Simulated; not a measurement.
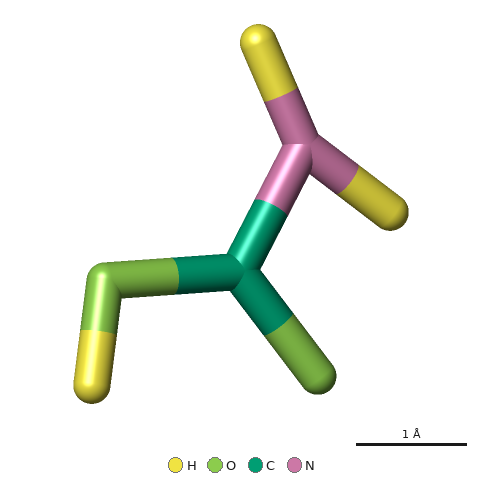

The picture shows the input geometry.

Input:

```yaml
crystal:
  periodic: [false, false, false]
  atoms:
    - {symbol: H, position_ang: [0.994058, -0.545391, -0.962794]}
    - {symbol: O, position_ang: [0.730264, -0.999665, 0.633720]}
    - {symbol: C, position_ang: [0.003622, -0.105125, 0.227181]}
    - {symbol: O, position_ang: [-0.931133, 0.490042, 0.948578]}
    - {symbol: N, position_ang: [0.272036, 0.198462, -1.042805]}
    - {symbol: H, position_ang: [-0.865410, 0.043458, 1.804438]}
    - {symbol: H, position_ang: [-0.203437, 0.918220, -1.608317]}
basis:
  gaussian: {orbitals: def2-TZVP}
hamiltonian: {xc: pbe0, dispersion: d4}
relax: {f_tol: 0.005, max_steps: 200}
```

Command:

```sh
dft run in.yaml --threads 2 --pin off --events-out ev --progress --plain --max-ram 4352MiB
```

Result (its end):

```
mean field -6666.42427126 eV, -244.9865733043 hartree, gradient 8.5e-6 eV, S^2 0.000000; 1 other end points of the search recorded, 0 dependent functions left out
the calculation of the forces begins
reference -6666.42429162 eV, -244.9865740525 hartree; 16, 16 occupied and 126, 126 virtual orbitals, 769 factors
Total energy: -6666.49744856 eV, -244.9892625202 hartree
Atom 0 at     1.026966    -0.347016    -1.480753 Å, force    -0.000167    -0.000117     0.000170 eV/Å
Atom 1 at     0.692854    -1.088764     0.914974 Å, force     0.000372    -0.001103    -0.000379 eV/Å
Atom 2 at     0.094113    -0.232199     0.313569 Å, force     0.000167     0.001477     0.001794 eV/Å
Atom 3 at    -0.901945     0.502225     0.857804 Å, force     0.000560    -0.000456    -0.002195 eV/Å
Atom 4 at     0.310457     0.129056    -0.967860 Å, force    -0.000088     0.000181    -0.001312 eV/Å
Atom 5 at    -0.991360     0.184719     1.764020 Å, force    -0.000801     0.000024     0.001785 eV/Å
Atom 6 at    -0.231086     0.851979    -1.401753 Å, force    -0.000043    -0.000005     0.000136 eV/Å
Dipole moment:    -0.174735     0.336016    -0.371436 e Å
```

Timing: the PBE0-D4/def2-TZVP run behind this (7 atoms in its input) took 21 s of wall time on 2 threads of Arm Neoverse V1. The host was shared, so the time is rough. The program was a development build.
